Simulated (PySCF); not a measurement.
**C₄H₈OSi: core binding energies at several levels of theory**

How much do the core binding energies of C₄H₈OSi (`C=C1C[C@@H]1O[SiH3]`) depend on the level of theory, and what does each level cost?

The runs use PySCF 2.14.0, with density-fitted response routines of our own; the level of theory stands in each step. All values are computed, except where a source is named. Atoms count from 0, in the outputs and in this text.

### Step 1. Starting geometry

14 atoms, charge 0, multiplicity 1; geometry from: GFN2-xTB. The atoms were then displaced at random by about 0.01 Å, so the start is not that level's minimum.

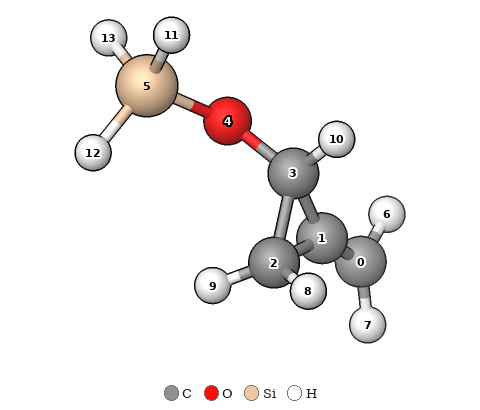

The starting geometry (carbon grey, oxygen red, silicon light orange, hydrogen white), atoms numbered.

### Step 2. Geometry optimisation at PBE0-D3(BJ)/def2-SVP

The job: settings as JSON, then the geometry in Å.

```
{"job": {"xc": "PBE0", "basis": "def2-SVP", "d3": "d3bj", "grid": 1, "shake": 0.01, "kind": "geom"}, "charge": 0, "multiplicity": 1}
C      2.459710     0.906040    -0.522020
C      1.421590     0.235170    -0.073250
C      0.791120    -1.074560     0.160450
C      0.102610     0.216920     0.478960
O     -0.993060     0.610530    -0.317760
Si    -2.472800    -0.015870    -0.492830
H      2.433540     2.007140    -0.540360
H      3.343920     0.456750    -0.908010
H      1.154650    -1.677310     1.010640
H      0.483000    -1.637950    -0.684050
H     -0.080540     0.462210     1.540930
H     -3.203800    -0.018260     0.781770
H     -2.437590    -1.396420    -0.976420
H     -3.009510     0.910520    -1.470780
```

Run with:

```sh
$ OMP_NUM_THREADS=1 python probes_run.py task.json out
```

This one command runs all jobs of the session in turn.

Output:

```text
step   0  E = -521.24331777  max force = 0.047568
step   1  E = -521.25159630  max force = 0.009212
step   2  E = -521.25206044  max force = 0.004764
step   3  E = -521.25221884  max force = 0.003334
step   4  E = -521.25226819  max force = 0.001198
step   5  E = -521.25230822  max force = 0.001237
step   6  E = -521.25233062  max force = 0.001161
step   7  E = -521.25234237  max force = 0.001014
step   8  E = -521.25234484  max force = 0.000961
step   9  E = -521.25234675  max force = 0.000698
step  10  E = -521.25234939  max force = 0.000483
step  11  E = -521.25235082  max force = 0.000262
optimisation converged
```

Run time: 2 min. Hardware: 1 thread of Arm Neoverse N1, shared host; peak memory 0.49 GiB.

Step by step:

```tsv
step	energy from step 0 (eV)	largest force component (eV/Å)
0	0.0000	2.4460
1	-0.2253	0.4737
2	-0.2379	0.2450
3	-0.2422	0.1714
4	-0.2436	0.0616
5	-0.2446	0.0636
6	-0.2453	0.0597
7	-0.2456	0.0521
8	-0.2456	0.0494
9	-0.2457	0.0359
10	-0.2458	0.0248
11	-0.2458	0.0135
```

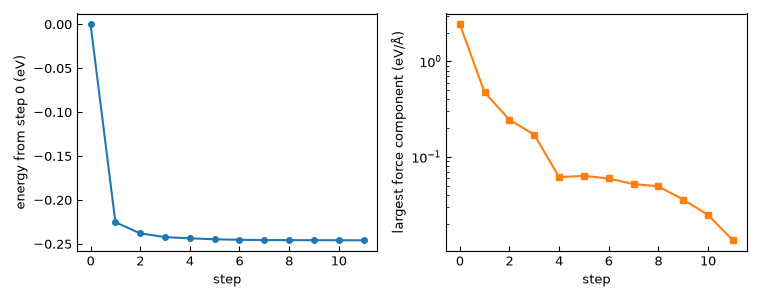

Energy and force, step by step.

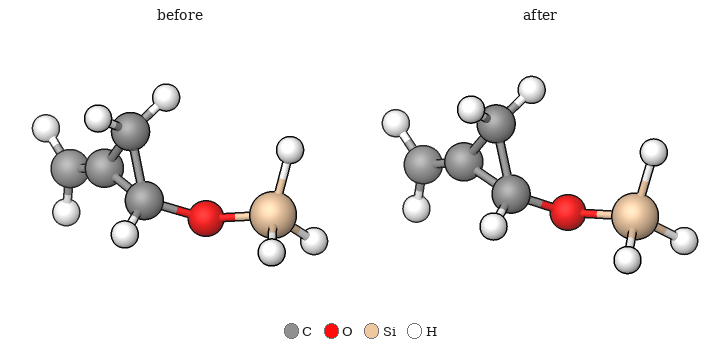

Before and after, at one scale.

Close pairs (by a distance rule), those that changed most:

```tsv
bond	before (Å)	after (Å)	change (Å)
O4–Si5	1.616	1.672	+0.056
Si5–H13	1.450	1.487	+0.037
C2–H9	1.061	1.097	+0.036
Si5–H12	1.463	1.495	+0.032
C2–C3	1.498	1.528	+0.030
C0–H7	1.064	1.094	+0.030
C1–C3	1.430	1.459	+0.029
Si5–H11	1.469	1.497	+0.027
```

The final coordinates are the input of the step that follows.

```tsv
at the end point	value
point group (found at 0.08 Å tolerance)	C1
rotational constants (GHz, main isotopes)	8.686, 1.451, 1.325
dipole moment (D)	1.03
```

### Step 3. Core-electron binding energies: SCAN, X2C

The job: settings as JSON, then the geometry in Å.

```
{"job": {"kind": "xps"}, "charge": 0, "multiplicity": 1}
C      2.244691     0.746325     0.141831
C      1.148255     0.066503     0.432984
C      0.453980    -1.224458     0.514247
C     -0.258540     0.092298     0.820554
O     -1.195203     0.605484    -0.063763
Si    -2.773890     0.056077    -0.097227
H      2.256922     1.839063     0.186419
H      3.166074     0.238819    -0.158973
H      0.659208    -1.914959     1.340736
H      0.202150    -1.712637    -0.434749
H     -0.483903     0.282939     1.881340
H     -3.411649     0.215321     1.247231
H     -2.831576    -1.387708    -0.482784
H     -3.479523     0.888190    -1.106986
```

With the program's defaults for keys left out, this is: delta-SCF UKS SCAN, pcX-2 on the ionised atom, pcseg-1 elsewhere, spin-free X2C.

Output:

```text
ground state, core basis on atom 0 (C), 159 functions
  cycle   1  E = -522.30520132  |g| = 6.64e-01
  cycle   2  E = -522.09107010  |g| = 1.22e+00
  cycle   3  E = -522.39309636  |g| = 1.71e-01
  cycle   4  E = -522.39919801  |g| = 5.36e-02
  cycle   5  E = -522.39989376  |g| = 1.63e-02
  cycle   6  E = -522.39994164  |g| = 9.93e-03
  cycle   7  E = -522.39996785  |g| = 2.14e-03
  cycle   8  E = -522.39996872  |g| = 5.97e-04
  cycle   9  E = -522.39997023  |g| = 1.05e-04
  E(ground) = -522.44355285 Eh
hole in C 1s of atom 0
  cycle   1  E = -511.15073365  |g| = 1.50e+00
  cycle   2  E = -509.09598670  |g| = 2.17e+00
  cycle   3  E = -511.41527525  |g| = 7.65e-01
  cycle   4  E = -511.65123621  |g| = 4.17e-01
  cycle   5  E = -511.72085488  |g| = 1.57e-01
  cycle   6  E = -511.73072264  |g| = 4.98e-02
  cycle   7  E = -511.73189173  |g| = 1.26e-02
  cycle   8  E = -511.73197320  |g| = 7.70e-03
  cycle   9  E = -511.73201221  |g| = 4.12e-03
  cycle  10  E = -511.73202894  |g| = 1.61e-03
  cycle  11  E = -511.73203386  |g| = 7.63e-04
  cycle  12  E = -511.73203385  |g| = 4.72e-04
  E(ion) = -511.77510425 Eh   <S^2> = 0.7887   hole on atom = 1.000   binding energy = 290.303 eV
ground state, core basis on atom 1 (C), 159 functions
  cycle   1  E = -522.40167446  |g| = 6.15e-02
  cycle   2  E = -522.40115372  |g| = 5.12e-02
  cycle   3  E = -522.40137472  |g| = 4.25e-02
  cycle   4  E = -522.40185142  |g| = 7.62e-03
  cycle   5  E = -522.40186976  |g| = 5.30e-04
  cycle   6  E = -522.40186840  |g| = 2.09e-04
  E(ground) = -522.44620022 Eh
hole in C 1s of atom 1
  cycle   1  E = -511.13997426  |g| = 1.52e+00
  cycle   2  E = -508.48122686  |g| = 2.40e+00
  cycle   3  E = -511.42760251  |g| = 6.77e-01
  cycle   4  E = -511.61126407  |g| = 4.81e-01
  cycle   5  E = -511.71298811  |g| = 1.51e-01
  cycle   6  E = -511.72417743  |g| = 3.04e-02
  cycle   7  E = -511.72465074  |g| = 1.90e-02
  cycle   8  E = -511.72488329  |g| = 1.04e-02
  cycle   9  E = -511.72503746  |g| = 6.29e-03
  cycle  10  E = -511.72515959  |g| = 5.52e-03
  cycle  11  E = -511.72523023  |g| = 3.22e-03
  cycle  12  E = -511.72525575  |g| = 1.66e-03
  cycle  13  E = -511.72525971  |g| = 6.54e-04
  cycle  14  E = -511.72525843  |g| = 2.01e-04
  E(ion) = -511.76822049 Eh   <S^2> = 0.8415   hole on atom = 1.000   binding energy = 290.563 eV
ground state, core basis on atom 2 (C), 159 functions
  cycle   1  E = -522.39978253  |g| = 5.79e-02
  cycle   2  E = -522.39963786  |g| = 2.97e-02
  cycle   3  E = -522.39950634  |g| = 3.65e-02
  cycle   4  E = -522.39984940  |g| = 7.18e-03
  cycle   5  E = -522.39986360  |g| = 5.01e-04
  cycle   6  E = -522.39986297  |g| = 1.74e-04
  E(ground) = -522.44359775 Eh
hole in C 1s of atom 2
  cycle   1  E = -511.14260150  |g| = 1.51e+00
  cycle   2  E = -510.10488496  |g| = 2.04e+00
  cycle   3  E = -511.57969291  |g| = 5.41e-01
  cycle   4  E = -511.63448560  |g| = 4.11e-01
  cycle   5  E = -511.71498579  |g| = 7.32e-02
  cycle   6  E = -511.71680532  |g| = 3.14e-02
  cycle   7  E = -511.71725471  |g| = 1.24e-02
  cycle   8  E = -511.71730535  |g| = 7.20e-03
  cycle   9  E = -511.71733767  |g| = 1.70e-03
  cycle  10  E = -511.71734285  |g| = 1.10e-03
  cycle  11  E = -511.71734440  |g| = 7.71e-04
  cycle  12  E = -511.71734648  |g| = 5.74e-04
  cycle  13  E = -511.71734829  |g| = 4.44e-04
  E(ion) = -511.76007125 Eh   <S^2> = 0.7720   hole on atom = 1.000   binding energy = 290.714 eV
ground state, core basis on atom 3 (C), 159 functions
  cycle   1  E = -522.40256118  |g| = 5.79e-02
  cycle   2  E = -522.40249611  |g| = 2.24e-02
  cycle   3  E = -522.40238242  |g| = 3.01e-02
  cycle   4  E = -522.40262130  |g| = 6.16e-03
  cycle   5  E = -522.40262898  |g| = 8.66e-04
  cycle   6  E = -522.40263032  |g| = 2.93e-04
  E(ground) = -522.44579841 Eh
hole in C 1s of atom 3
  cycle   1  E = -511.08876998  |g| = 1.52e+00
  cycle   2  E = -509.47571506  |g| = 2.38e+00
  cycle   3  E = -511.55040356  |g| = 4.76e-01
  cycle   4  E = -511.57940535  |g| = 3.82e-01
  cycle   5  E = -511.65720173  |g| = 1.04e-01
  cycle   6  E = -511.66201965  |g| = 2.86e-02
  cycle   7  E = -511.66236584  |g| = 1.37e-02
  cycle   8  E = -511.66244126  |g| = 6.94e-03
  cycle   9  E = -511.66247088  |g| = 2.30e-03
  cycle  10  E = -511.66247818  |g| = 1.27e-03
  cycle  11  E = -511.66248208  |g| = 9.68e-04
  cycle  12  E = -511.66248399  |g| = 7.70e-04
  cycle  13  E = -511.66248621  |g| = 6.09e-04
  cycle  14  E = -511.66249174  |g| = 3.45e-04
  E(ion) = -511.70445235 Eh   <S^2> = 0.7759   hole on atom = 1.000   binding energy = 292.287 eV
ground state, core basis on atom 4 (O), 159 functions
  cycle   1  E = -522.43134606  |g| = 1.00e-01
  cycle   2  E = -522.43036158  |g| = 8.52e-02
  cycle   3  E = -522.43105792  |g| = 6.09e-02
  cycle   4  E = -522.43171549  |g| = 4.76e-03
  cycle   5  E = -522.43172292  |g| = 1.19e-03
  cycle   6  E = -522.43172171  |g| = 2.05e-04
  E(ground) = -522.47338907 Eh
hole in O 1s of atom 4
  cycle   1  E = -501.82194542  |g| = 2.23e+00
  cycle   2  E = -500.82051483  |g| = 2.46e+00
  cycle   3  E = -502.45165547  |g| = 6.53e-01
  cycle   4  E = -502.53640260  |g| = 4.62e-01
  cycle   5  E = -502.64668888  |g| = 1.50e-01
  cycle   6  E = -502.65649117  |g| = 7.02e-02
  cycle   7  E = -502.65891847  |g| = 8.13e-03
  cycle   8  E = -502.65894249  |g| = 4.17e-03
  cycle   9  E = -502.65895300  |g| = 1.36e-03
  cycle  10  E = -502.65895402  |g| = 6.65e-04
  cycle  11  E = -502.65895617  |g| = 5.64e-04
  cycle  12  E = -502.65895692  |g| = 5.05e-04
  cycle  13  E = -502.65895979  |g| = 4.00e-04
  E(ion) = -502.70052256 Eh   <S^2> = 0.7632   hole on atom = 1.000   binding energy = 538.047 eV
ground state, core basis on atom 5 (Si), 170 functions
  cycle   1  E = -522.49673940  |g| = 2.98e-01
  cycle   2  E = -522.49423371  |g| = 1.46e-01
  cycle   3  E = -522.49220305  |g| = 1.74e-01
  cycle   4  E = -522.49791167  |g| = 1.50e-02
  cycle   5  E = -522.49794770  |g| = 2.63e-03
  cycle   6  E = -522.49794820  |g| = 1.07e-03
  cycle   7  E = -522.49794788  |g| = 3.89e-04
  E(ground) = -522.50032549 Eh
hole in Si 1s of atom 5
  cycle   1  E = -453.55285509  |g| = 4.35e+00
  cycle   2  E = -452.07419692  |g| = 2.50e+00
  cycle   3  E = -448.64523324  |g| = 2.78e+00
  cycle   4  E = -454.47399976  |g| = 4.68e-01
  cycle   5  E = -454.55025331  |g| = 3.50e-01
  cycle   6  E = -454.59471192  |g| = 1.34e-01
  cycle   7  E = -454.60297911  |g| = 4.69e-02
  cycle   8  E = -454.60392104  |g| = 1.24e-02
  cycle   9  E = -454.60399265  |g| = 5.67e-03
  cycle  10  E = -454.60400719  |g| = 1.26e-03
  cycle  11  E = -454.60400848  |g| = 1.06e-03
  cycle  12  E = -454.60400920  |g| = 1.98e-04
  E(ion) = -454.61376655 Eh   <S^2> = 0.7524   hole on atom = 1.000   binding energy = 1847.287 eV
hole in Si 2p of atom 5
  cycle   1  E = -518.21343534  |g| = 1.23e+00
  cycle   2  E = -516.62698893  |g| = 1.60e+00
  cycle   3  E = -518.17278188  |g| = 7.62e-01
  cycle   4  E = -518.50540031  |g| = 1.79e-01
  cycle   5  E = -518.51970218  |g| = 1.60e-01
  cycle   6  E = -518.52958126  |g| = 5.82e-02
  cycle   7  E = -518.53095634  |g| = 1.55e-02
  cycle   8  E = -518.53105612  |g| = 6.60e-03
  cycle   9  E = -518.53107176  |g| = 2.91e-03
  cycle  10  E = -518.53107679  |g| = 9.72e-04
  cycle  11  E = -518.53107719  |g| = 2.05e-04
  E(ion) = -518.54462000 Eh   <S^2> = 0.7520   hole on atom = 1.002   binding energy = 107.640 eV
  2p3/2 = 107.395 eV   2p1/2 = 108.020 eV
```

Run time: 99 s. Hardware: 1 thread of Arm Neoverse N1, shared host; peak memory 0.78 GiB.

The holes in one table. −ε is the ground-state orbital energy:

```tsv
hole	stands for	environment	ΔSCF (eV; 2p as the shell's mean)	−ε (eV)	⟨S²⟩
C1s on C0	C0	terminal =CH2 carbon	290.30	273.7	0.789
C1s on C1	C1	fully substituted alkene carbon	290.56	274.1	0.842
C1s on C2	C2	three-membered-ring carbon	290.71	274.0	0.772
C1s on C3	C3	three-membered-ring carbon	292.29	275.5	0.776
O1s on O4	O4	oxygen bonded to C, Si	538.05	516.8	0.763
Si1s on Si5	Si5	silicon bonded to O, 3 H	1847.29	1793.9	0.752
Si2p on Si5	Si5	silicon bonded to O, 3 H	107.60	96.6	0.752
```

With the spin-orbit splitting: Si5 2p3/2 107.40, 2p1/2 108.02 eV. The table gives each 2p level as the mean over the whole 2p shell (two parts 2p3/2, one part 2p1/2), which differs a little from the single hole in the log.

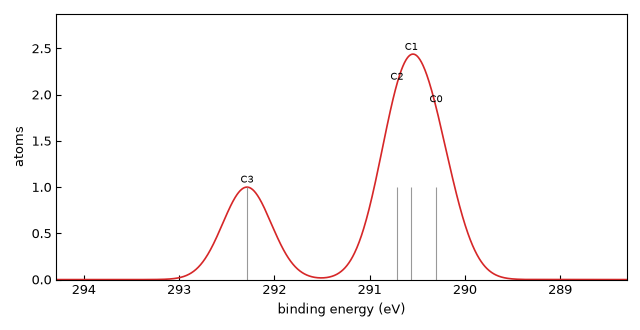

The C1s photoelectron lines, weighted by the number of atoms. Lines are broadened to a width of 0.60 eV (Gaussian).

### Step 4. X-ray photoelectron lines: B3LYP, X2C

The job, as its differences from that of step 3:

```diff
@@ -1,2 +1,2 @@
-{"job": {"kind": "xps"}, "charge": 0, "multiplicity": 1}
+{"job": {"kind": "xps", "xc": "B3LYP"}, "charge": 0, "multiplicity": 1}
 C      2.244691     0.746325     0.141831
```

Level: delta-SCF UKS B3LYP, pcX-2 on the ionised atom, pcseg-1 elsewhere, spin-free X2C.

Output:

```text
ground state, core basis on atom 0 (C), 159 functions
  cycle   1  E = -522.45891075  |g| = 6.62e-01
  cycle   2  E = -522.30039505  |g| = 1.12e+00
  cycle   3  E = -522.54518907  |g| = 1.18e-01
  cycle   4  E = -522.54785285  |g| = 4.52e-02
  cycle   5  E = -522.54835983  |g| = 8.08e-03
  cycle   6  E = -522.54837006  |g| = 4.11e-03
  cycle   7  E = -522.54837527  |g| = 1.11e-03
  cycle   8  E = -522.54837615  |g| = 2.09e-04
  E(ground) = -522.54786925 Eh
hole in C 1s of atom 0
  cycle   1  E = -511.30223042  |g| = 1.51e+00
  cycle   2  E = -509.40335765  |g| = 2.12e+00
  cycle   3  E = -511.61763859  |g| = 6.92e-01
  cycle   4  E = -511.81926377  |g| = 3.49e-01
  cycle   5  E = -511.86902722  |g| = 1.18e-01
  cycle   6  E = -511.87442955  |g| = 3.69e-02
  cycle   7  E = -511.87500854  |g| = 8.41e-03
  cycle   8  E = -511.87504781  |g| = 3.97e-03
  cycle   9  E = -511.87505824  |g| = 1.74e-03
  cycle  10  E = -511.87506253  |g| = 7.37e-04
  cycle  11  E = -511.87506415  |g| = 3.55e-04
  E(ion) = -511.87460085 Eh   <S^2> = 0.7683   hole on atom = 1.000   binding energy = 290.434 eV
ground state, core basis on atom 1 (C), 159 functions
  cycle   1  E = -522.54994786  |g| = 4.51e-02
  cycle   2  E = -522.54973512  |g| = 3.60e-02
  cycle   3  E = -522.54990326  |g| = 2.43e-02
  cycle   4  E = -522.55004800  |g| = 3.74e-03
  cycle   5  E = -522.55005387  |g| = 2.52e-04
  E(ground) = -522.54957855 Eh
hole in C 1s of atom 1
  cycle   1  E = -511.29317017  |g| = 1.53e+00
  cycle   2  E = -509.92693411  |g| = 2.14e+00
  cycle   3  E = -511.77116811  |g| = 4.18e-01
  cycle   4  E = -511.83348724  |g| = 2.72e-01
  cycle   5  E = -511.86404321  |g| = 8.83e-02
  cycle   6  E = -511.86771171  |g| = 1.32e-02
  cycle   7  E = -511.86793054  |g| = 8.32e-03
  cycle   8  E = -511.86804656  |g| = 5.65e-03
  cycle   9  E = -511.86813209  |g| = 2.95e-03
  cycle  10  E = -511.86815166  |g| = 1.47e-03
  cycle  11  E = -511.86815403  |g| = 4.47e-04
  E(ion) = -511.86772423 Eh   <S^2> = 0.7774   hole on atom = 1.000   binding energy = 290.668 eV
ground state, core basis on atom 2 (C), 159 functions
  cycle   1  E = -522.54797258  |g| = 4.31e-02
  cycle   2  E = -522.54793589  |g| = 2.01e-02
  cycle   3  E = -522.54796509  |g| = 1.65e-02
  cycle   4  E = -522.54802719  |g| = 2.91e-03
  cycle   5  E = -522.54802844  |g| = 3.22e-04
  E(ground) = -522.54749069 Eh
hole in C 1s of atom 2
  cycle   1  E = -511.29424901  |g| = 1.52e+00
  cycle   2  E = -510.52319852  |g| = 1.92e+00
  cycle   3  E = -511.78594550  |g| = 4.09e-01
  cycle   4  E = -511.81936491  |g| = 3.03e-01
  cycle   5  E = -511.85993472  |g| = 4.22e-02
  cycle   6  E = -511.86062715  |g| = 1.36e-02
  cycle   7  E = -511.86072668  |g| = 2.97e-03
  cycle   8  E = -511.86073012  |g| = 2.20e-03
  cycle   9  E = -511.86073342  |g| = 6.16e-04
  cycle  10  E = -511.86073371  |g| = 2.25e-04
  E(ion) = -511.86020387 Eh   <S^2> = 0.7608   hole on atom = 1.000   binding energy = 290.816 eV
ground state, core basis on atom 3 (C), 159 functions
  cycle   1  E = -522.54994078  |g| = 4.48e-02
  cycle   2  E = -522.54986575  |g| = 2.68e-02
  cycle   3  E = -522.54994823  |g| = 1.84e-02
  cycle   4  E = -522.55002227  |g| = 4.73e-03
  cycle   5  E = -522.55002852  |g| = 3.01e-04
  E(ground) = -522.54956448 Eh
hole in C 1s of atom 3
  cycle   1  E = -511.24004623  |g| = 1.52e+00
  cycle   2  E = -510.14858936  |g| = 2.14e+00
  cycle   3  E = -511.74333946  |g| = 3.70e-01
  cycle   4  E = -511.77603686  |g| = 2.38e-01
  cycle   5  E = -511.80447209  |g| = 6.62e-02
  cycle   6  E = -511.80648209  |g| = 1.33e-02
  cycle   7  E = -511.80657876  |g| = 3.00e-03
  cycle   8  E = -511.80658327  |g| = 2.05e-03
  cycle   9  E = -511.80658552  |g| = 8.75e-04
  cycle  10  E = -511.80658737  |g| = 2.23e-04
  E(ion) = -511.80613046 Eh   <S^2> = 0.7617   hole on atom = 1.000   binding energy = 292.344 eV
ground state, core basis on atom 4 (O), 159 functions
  cycle   1  E = -522.57844247  |g| = 7.06e-02
  cycle   2  E = -522.57811634  |g| = 5.56e-02
  cycle   3  E = -522.57843753  |g| = 3.57e-02
  cycle   4  E = -522.57864967  |g| = 3.39e-03
  cycle   5  E = -522.57865107  |g| = 8.01e-04
  cycle   6  E = -522.57865212  |g| = 2.08e-04
  E(ground) = -522.57854797 Eh
hole in O 1s of atom 4
  cycle   1  E = -501.98479288  |g| = 2.24e+00
  cycle   2  E = -501.32229247  |g| = 2.34e+00
  cycle   3  E = -502.72395241  |g| = 4.61e-01
  cycle   4  E = -502.76823682  |g| = 2.96e-01
  cycle   5  E = -502.81231665  |g| = 7.14e-02
  cycle   6  E = -502.81415455  |g| = 3.38e-02
  cycle   7  E = -502.81472892  |g| = 3.49e-03
  cycle   8  E = -502.81473351  |g| = 1.23e-03
  cycle   9  E = -502.81473518  |g| = 2.88e-04
  E(ion) = -502.81485879 Eh   <S^2> = 0.7571   hole on atom = 1.000   binding energy = 537.797 eV
ground state, core basis on atom 5 (Si), 170 functions
  cycle   1  E = -522.61884851  |g| = 1.73e-01
  cycle   2  E = -522.61824459  |g| = 8.93e-02
  cycle   3  E = -522.61837455  |g| = 7.87e-02
  cycle   4  E = -522.61949564  |g| = 1.08e-02
  cycle   5  E = -522.61951294  |g| = 1.04e-03
  cycle   6  E = -522.61951370  |g| = 3.08e-04
  E(ground) = -522.61942267 Eh
hole in Si 1s of atom 5
  cycle   1  E = -453.71131161  |g| = 4.39e+00
  cycle   2  E = -452.55865513  |g| = 2.40e+00
  cycle   3  E = -450.62446214  |g| = 2.15e+00
  cycle   4  E = -454.69376367  |g| = 4.08e-01
  cycle   5  E = -454.74708307  |g| = 2.76e-01
  cycle   6  E = -454.77466583  |g| = 1.14e-01
  cycle   7  E = -454.78025558  |g| = 1.45e-02
  cycle   8  E = -454.78035156  |g| = 6.71e-03
  cycle   9  E = -454.78037146  |g| = 2.44e-03
  cycle  10  E = -454.78037334  |g| = 1.41e-03
  cycle  11  E = -454.78037408  |g| = 2.88e-04
  E(ion) = -454.78029142 Eh   <S^2> = 0.7518   hole on atom = 1.000   binding energy = 1845.997 eV
hole in Si 2p of atom 5
  cycle   1  E = -518.34173478  |g| = 1.22e+00
  cycle   2  E = -517.19950779  |g| = 1.52e+00
  cycle   3  E = -518.42778722  |g| = 6.21e-01
  cycle   4  E = -518.65071655  |g| = 1.21e-01
  cycle   5  E = -518.65801826  |g| = 1.03e-01
  cycle   6  E = -518.66206164  |g| = 3.86e-02
  cycle   7  E = -518.66264392  |g| = 9.14e-03
  cycle   8  E = -518.66267851  |g| = 2.95e-03
  cycle   9  E = -518.66268259  |g| = 9.11e-04
  cycle  10  E = -518.66268278  |g| = 5.71e-04
  cycle  11  E = -518.66268266  |g| = 9.98e-05
  E(ion) = -518.66262393 Eh   <S^2> = 0.7523   hole on atom = 1.002   binding energy = 107.670 eV
  2p3/2 = 107.430 eV   2p1/2 = 108.050 eV
```

Wall time 2 min (1 thread of Arm Neoverse N1, shared host); peak memory 0.72 GiB.

The holes in one table. −ε is the ground-state orbital energy:

```tsv
hole	stands for	environment	ΔSCF (eV; 2p as the shell's mean)	−ε (eV)	⟨S²⟩
C1s on C0	C0	terminal =CH2 carbon	290.43	277.1	0.768
C1s on C1	C1	fully substituted alkene carbon	290.67	277.4	0.777
C1s on C2	C2	three-membered-ring carbon	290.82	277.3	0.761
C1s on C3	C3	three-membered-ring carbon	292.34	278.9	0.762
O1s on O4	O4	oxygen bonded to C, Si	537.80	521.0	0.757
Si1s on Si5	Si5	silicon bonded to O, 3 H	1846.00	1803.5	0.752
Si2p on Si5	Si5	silicon bonded to O, 3 H	107.64	99.3	0.752
```

With the spin-orbit splitting: Si5 2p3/2 107.43, 2p1/2 108.05 eV. The table gives each 2p level as the mean over the whole 2p shell (two parts 2p3/2, one part 2p1/2), which differs a little from the single hole in the log.

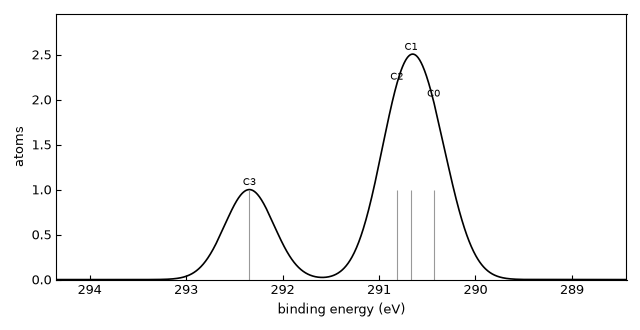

The C1s photoelectron lines, weighted by the number of atoms. Lines are broadened to a width of 0.60 eV (Gaussian).

[end of part 1 of 4]
